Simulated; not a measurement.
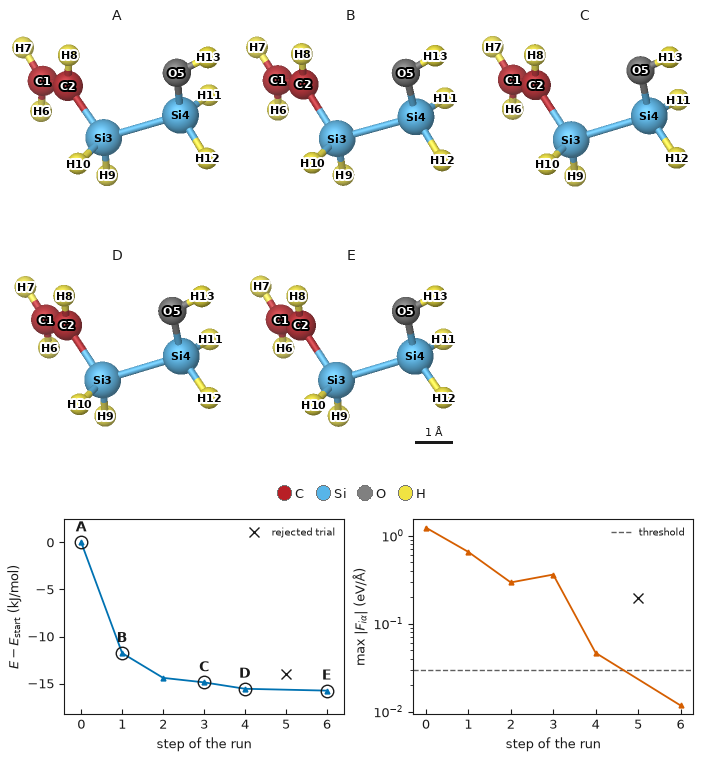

Frames of a relaxation of C2H8OSi2 (coarse preliminary run), marked on the history of the run. A ball-and-stick model, seen at a tilt.

The start comes from a force field.

Theory: RKS PBE-D4/def2-SVP. Settings: force threshold 0.03 eV/Å; at most 200 steps.

Question: Describe the path.

Answer: Over 5 accepted moves (6 points after the start) the energy falls by 15.8 kJ/mol. The largest force component goes from 1.2 to 0.012 eV/Å. The line search rejected the trial step at point 5 of the run, counted from 0. The largest move after the best rigid fit is that of H6, 0.26 Å. By element the largest moves are H 0.26 Å, O 0.20 Å, C 0.12 Å, Si 0.09 Å. Near-neighbour distances that change, for instance: C2–Si3 1.828 → 1.879 Å, Si3–H10 1.475 → 1.509 Å, C2–H8 1.074 → 1.107 Å, Si3–Si4 2.324 → 2.351 Å. Among the angles between lasting bonds that change: Si3–Si4–O5 110.6° → 103.9°, H9–Si3–H10 103.3° → 108.6°, C1–C2–Si3 128.3° → 124.3°. From step 0 to 1: H13 moves most (0.19 Å), energy −11.8 kJ/mol. From step 1 to 3: O5 moves most (0.09 Å), energy −3.11 kJ/mol. From step 3 to 4: H6 moves most (0.13 Å), energy −0.68 kJ/mol. From step 4 to 6: H7 moves most (0.04 Å), energy −0.20 kJ/mol.

```json
{"step": "0", "E − E(0), kJ/mol": "0.00", "largest force component, eV/Å": "1.2352", "note": ""}
{"step": "1", "E − E(0), kJ/mol": "-11.77", "largest force component, eV/Å": "0.6541", "note": ""}
{"step": "2", "E − E(0), kJ/mol": "-14.40", "largest force component, eV/Å": "0.2941", "note": ""}
{"step": "3", "E − E(0), kJ/mol": "-14.88", "largest force component, eV/Å": "0.3612", "note": ""}
{"step": "4", "E − E(0), kJ/mol": "-15.56", "largest force component, eV/Å": "0.0464", "note": ""}
{"step": "5", "E − E(0), kJ/mol": "-13.97", "largest force component, eV/Å": "0.1975", "note": "rejected"}
{"step": "6", "E − E(0), kJ/mol": "-15.75", "largest force component, eV/Å": "0.0117", "note": ""}
```

Run time: a run of the calculation behind this (13 atoms in its input) took 5.5 s (wall time) on 4 threads of Intel Xeon 6975P-C. The command was `dft run in.yaml --threads 4 --pin off --events-out ev --progress --plain --max-ram 10444MiB`. The host was shared, and the program was a development build.
